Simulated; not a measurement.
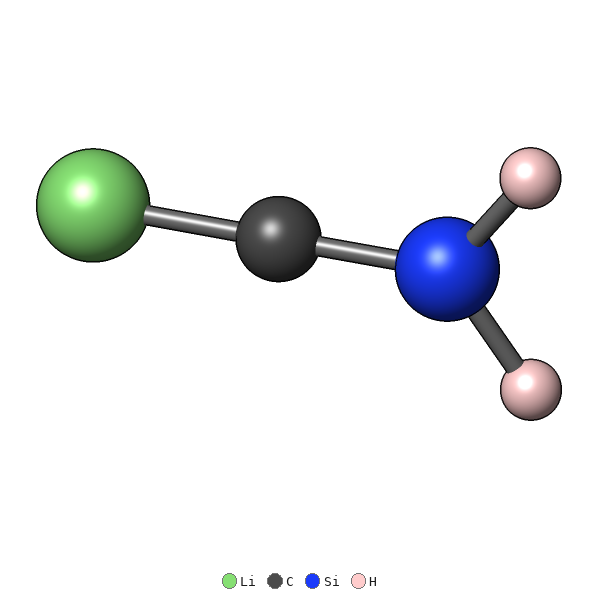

The species is neutral and a spin doublet. The computed structure is the end point of a PBE0-D4/def2-TZVP optimisation. No frequency run is at hand to confirm it as a minimum.

Draw it as a skeletal formula.

SMILES: [Li][C]=[SiH2]

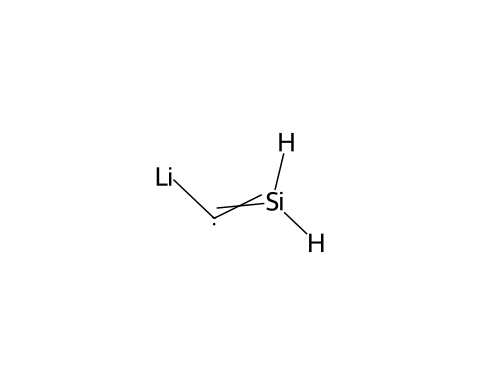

Timing: the PBE0-D4/def2-TZVP relaxation behind this (5 atoms in its input) took 12 s of wall time on 2 threads of Arm Neoverse V1. The host was shared, and the program was a development build.
